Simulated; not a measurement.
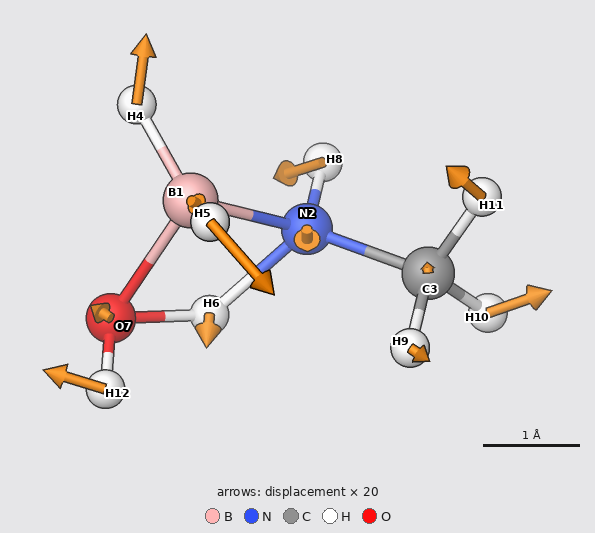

This is a constrained relaxation of CH8BNO. The starting structure is drawn; orange arrows show the displacements, 20 times their true length. The two geometries are superimposed by the best rigid fit.

Style: ball-and-stick. Shown face on.

The reaction that was planned forms B1–O7, N2–H6 and breaks B1–N2, H6–O7 (atoms numbered from 1 in input order).

Theory: RKS PBE0-D4/def2-SVP. Set-up: held fixed: the distance between atoms 1 (B) and 7 (O), the distance between atoms 2 (N) and 6 (H), the distance between atoms 1 (B) and 2 (N), the distance between atoms 6 (H) and 7 (O), counting from 1; force threshold 0.04 eV/Å; at most 150 steps.

> Atoms of which element are displaced furthest, and by how much?

Hydrogen: up to 0.054 Å, against 0.022 Å for nitrogen.

> What did the optimiser do to the structure, and how much energy did it gain?

After 2 geometry steps the energy has fallen by 0.98 kcal/mol. The largest force component left free by the constraints goes from 0.74 to 0.039 eV/Å. The atom that moves furthest after the best rigid fit is H5 (0.054 Å). Largest moves by element: H 0.054 Å, N 0.022 Å, O 0.015 Å, B 0.014 Å, C 0.006 Å. Among the contacts that change: B1–H5 1.183 → 1.220 Å, B1–H4 1.179 → 1.214 Å, C3–H10 1.094 → 1.102 Å, C3–H11 1.096 → 1.104 Å.

The PBE0-D4/def2-SVP run behind this (12 atoms in its input) took 11 s of wall time on 4 threads of Intel Xeon at 2.5 GHz. Command: `dft run in.yaml --threads 4 --pin off --events-out ev --progress --plain --max-ram 9574MiB`. The host was shared with other jobs. The program was a development build.
